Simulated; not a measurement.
# Ca on Hf(0001): the work function

The potential energy of an electron, averaged over planes parallel to the surface, for a clean slab of Hf(0001) and one with Ca on its upper face (PBE). Zero is each slab's Fermi level.

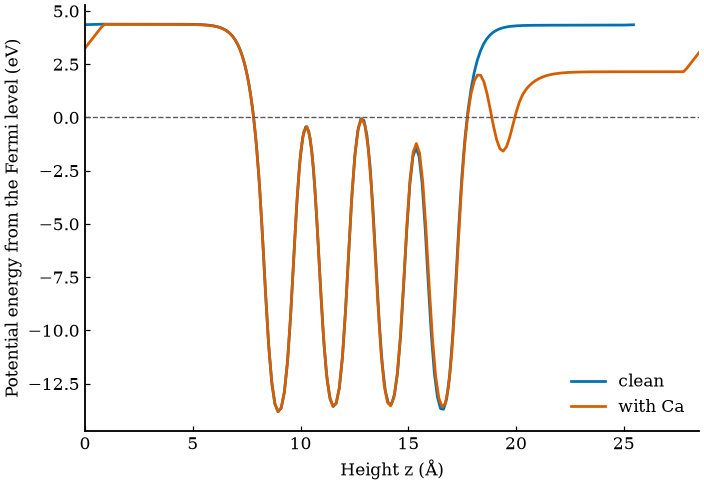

There is one Ca atom to 35.5 Å² of surface. Ca lowers the work function of the covered face from 4.33 to 2.15 eV; the bare lower face of the same slab stays at 4.37 eV. A drop means that the layer carries a dipole with its positive end outwards, of 0.43 e Å for each adsorbate. The slopes at the cell's edges are the counter-step of the dipole correction.

Unless a measurement is named, the values are calculated.

Run times and hardware (PBE, cutoff 420 eV), all on 4 threads of Arm Neoverse V1, shared host:

| run | formula | atoms | k-mesh | wall time |
| --- | --- | --- | --- | --- |
| relaxation of atoms | Hf | 4 | 12×12×1 | 33 s |
| relaxation of atoms and DOS | CaHf16 | 17 | 6×6×1 | 6.7 min |
